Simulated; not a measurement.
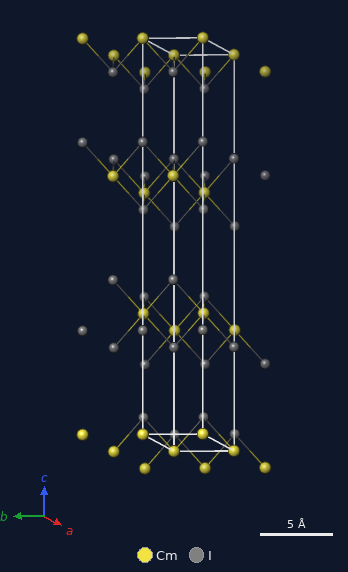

Starting structure of crystalline CmI$_{2}$ (built on the CdCl2 type) (coarse preliminary run). Style: ball-and-stick. Shown: the conventional cell (3 times the calculation's cell), repeated 2 × 2 × 1 with one cell outlined, from a free direction. Lengths and directions refer to the drawn axes.

Case: volume 49.512 Å^3/atom.

Method: DFT PBE+U, scalar-relativistic, plane waves, PAW.

Input
```yaml
crystal:
  lattice:
    - [2.0967139907, 1.210538387, 9.7535980736]
    - [-2.0967139907, 1.210538387, 9.7535980736]
    - [0.0, -2.4210767739, 9.7535980736]
  atoms:
    - { symbol: Cm, position: [0.0, 0.0, 0.0], spin: 8.0 }
    - { symbol: I, position: [0.2622942215, 0.2622942215, 0.2622942215] }
    - { symbol: I, position: [0.7377057785, 0.7377057785, 0.7377057785] }
basis:
  ecutwfc: 420
  ecutrho_ratio: 4
kpoints:
  mp_grid: { grid: [6, 6, 6] }
hamiltonian:
  xc: pbe
  hubbard:
    sites:
      - { species: Cm, l: f, u_eff: 4.0, starting_ns: start.occupation_matrices }
    ns_hold: { iters: 6 }
scf:
  occupations: { method: gaussian, width: 0.05 }
  lower_state_search: "off"
output:
  forces: true
  stress: true
  eigenvalues: true
  populations: true
magnetization:
  spin_polarized: true
relax:
  f_tol: 0.01
  max_steps: 40
  cell: { stress_tol: 0.1, fix: [volume] }
```

Predict the outcome.

Answer. The largest moves relative to the cell, 0.012 Å, are those of I2 and I3. I2 goes along +c. Cm stays in place. The drawn cell changes at constant volume: a = b 4.193 → 4.148 Å (−1.1 %), c 29.261 → 29.911 Å (+2.2 %). The space group stays R-3m (No. 166). Over 2 accepted moves (3 points after the start) the energy falls by 2.8 meV per cell of the calculation. Largest force component: 0.013 eV/Å at the start, 0.0093 eV/Å at the end. The pressure goes from −0.21 to −0.07 GPa. At 1 point the geometry stayed and the basis and grid were re-selected for the new cell (energy shift of less than 0.05 meV per cell of the calculation at most each time). The run may lie on a higher electronic state than the lowest, so the end point isn't shown to be the ground-state structure. The run took about 4 core-minutes on a shared host.

Step by step:

```
step  E − E(0), meV/atom  largest force component, eV/Å  pressure, GPa                      note
   0                0.00                         0.0133          -0.21                          
   1               -0.44                         0.0035          -0.19                          
   2               -0.94                         0.0093          -0.07                          
   3               -0.95                         0.0093          -0.07  same geometry, new basis
```

Final geometry:

```
Cm I
1.0
     2.07379    1.19730    9.97044
    -2.07379    1.19730    9.97044
     0.00000   -2.39460    9.97044
Cm I
1 2
Cartesian
  0.0000 0.0000 29.9113
  0.0000 0.0000 7.8576
  0.0000 0.0000 22.0537
```

After the run, drawn alike:

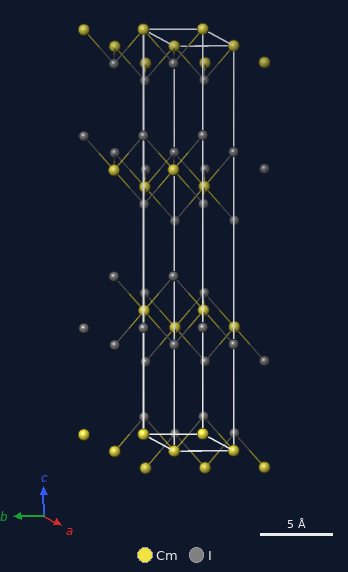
